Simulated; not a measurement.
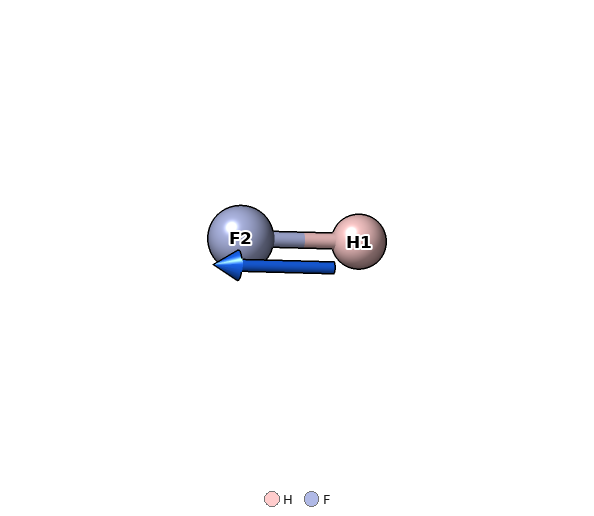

The arrows show one normal mode. Harmonic vibrations computed with RKS PBE0-D4/def2-TZVP at a stationary point of the same level.

Q: Describe the motion.

A: Mostly F–H stretching.

Q: At what wavenumber does it lie?

A: 4153 cm⁻¹; it is mode 1 of 1 counted from the lowest.

Cost: the PBE0-D4/def2-TZVP vibrational analysis behind this (2 atoms in its input) took 0.7 s (wall time) on 4 threads of Arm Neoverse V2. The host was shared, and the program was a development build.
